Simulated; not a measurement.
# Where in k electrons pass: Σ3(111) grain boundary in bcc Nb with Ti (substitutional)

Electrons pass Σ3(111) grain boundary in bcc Nb with Ti (substitutional) along the stacking direction (PBE). Each point is one wave vector in the plane, which is kept on the way through; one spin is counted, at the Fermi level. The mesh has 16 × 16 points. The cell repeats in the plane, so there is one such atom to every 19 Å².

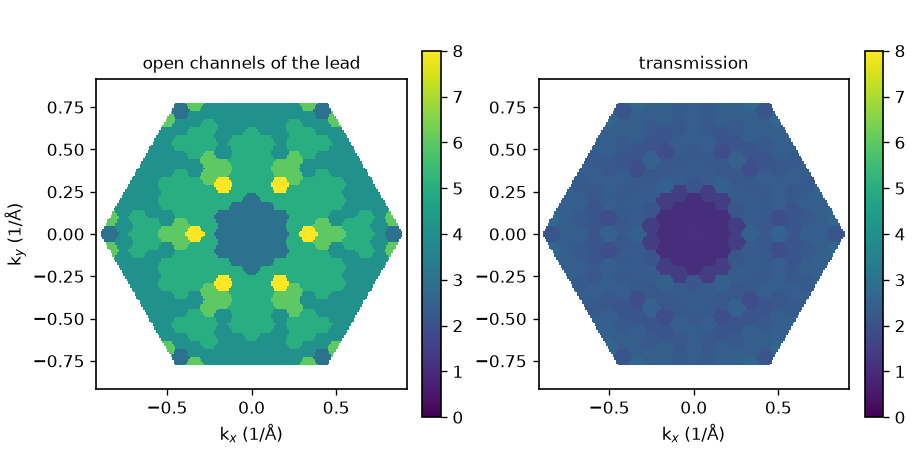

Averaged over the zone the lead offers 4.58 channels a cell and 2.1 pass, 46 %.

Values given without a source come from calculations.

The run (SCF and transmission, PBE, TiNb43, 44 atoms, k-mesh 6×6×1, cutoff 420 eV) took 6.3 min on 4 threads of Arm Neoverse V1, shared host.
